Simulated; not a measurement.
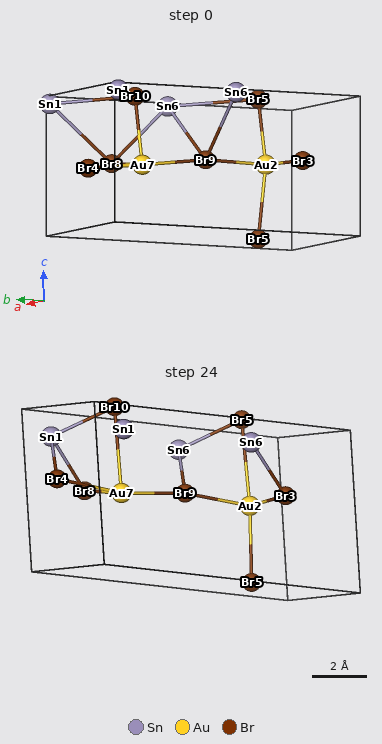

The structure of crystalline SnAuBr3 (built on the KZnF3-221 type type) before (top) and after (bottom) a relaxation, at one scale.

The picture is a ball-and-stick view of the cell of the calculation, seen from a free direction.

Case: shaken.

Level of theory: DFT, PBEsol, plane waves, PAW.

Input file:
```yaml
crystal:
  lattice:
    - [5.267183788, 0.003164892, 0.0011336656]
    - [0.006329784, 10.4540720979, -0.0297620823]
    - [0.0011336656, -0.0148810411, 5.2484781874]
  atoms:
    - { symbol: Sn, position: [-0.0061402788, -0.0127348848, -0.0536700653] }
    - { symbol: Au, position: [0.4997632831, 0.2459455423, 0.5365004599] }
    - { symbol: Br, position: [0.0493106343, 0.2208703143, 0.5223429796] }
    - { symbol: Br, position: [0.4879986985, -0.0276442852, 0.4369400567] }
    - { symbol: Br, position: [0.4932327067, 0.2779735884, -8.47268e-05] }
    - { symbol: Sn, position: [-0.0039612274, 0.5067576235, -0.0229219065] }
    - { symbol: Au, position: [0.4863668884, 0.7523287879, 0.4835864157] }
    - { symbol: Br, position: [-0.0363010391, 0.7444764278, 0.5411382745] }
    - { symbol: Br, position: [0.4820738215, 0.4954627999, 0.5445709014] }
    - { symbol: Br, position: [0.5576214879, 0.7617823224, -0.0213777534] }
kpoints:
  mp_grid: { grid: [4, 2, 4] }
hamiltonian:
  xc: pbesol
scf:
  occupations: { method: fermi_dirac, width: 0.05 }
relax:
  f_tol: 0.01
  cell: {}
  max_steps: 120
```

Launched with:
```bash
dft run input.yaml --threads 2 --pin off --max-ram 2211MiB --backend cpu --events-out ev --progress --plain --runs-dir out
```

Question: Describe what moved and what it gained.

Answer: Sn6 moves most relative to the cell: 1.45 Å along [−2 −1 −2]. By element the largest moves are Sn 1.45 Å, Br 0.89 Å, Au 0.32 Å. The drawn cell changes as follows: a 5.267 → 5.401 Å (+2.5 %), b 10.454 → 10.798 Å (+3.3 %), c 5.248 → 6.131 Å (+16.8 %), α 90.3° → 84.7°, β 90.0° → 84.7°, γ 89.9° → 87.5°; the volume changes by +22.6 %. Near-neighbour distances that change, for instance: Br3–Sn6 3.824 → 2.735 Å, Sn1–Br4 3.778 → 2.733 Å, Br4–Br10 3.272 → 4.301 Å, Br5–Sn6 3.573 → 2.664 Å. New near contacts form: Br3–Sn6 (3.82 → 2.74 Å), Sn1–Br4 (3.78 → 2.73 Å). Bond angles that change, for instance: Br4–Au7–Br10 81.5° → 100.2°, Br5–Au2–Br9 83.8° → 97.8°, Br8–Au7–Br10 104.4° → 90.9°. The space group stays P1 (No. 1). Over 21 accepted moves (24 points after the start) the energy falls by 370 meV per atom. Largest force component: 3.3 eV/Å at the start, 0.0069 eV/Å at the end. Pressure: 2.23 GPa at the start and 0.00 GPa at the end. The line search rejected the trial step at point 22 of the run, counted from 0. At 2 points the geometry stayed and the basis and grid were re-selected for the new cell (energy shift of 2.5 meV per atom at most each time).

The PBEsol relaxation behind this (10 atoms in its input) needed 14 min on 2 threads of Intel Xeon at 2.5 GHz (Skylake/Cascade Lake), with a peak memory of 0.81 GiB. The host was shared with other jobs. The program was a development build.
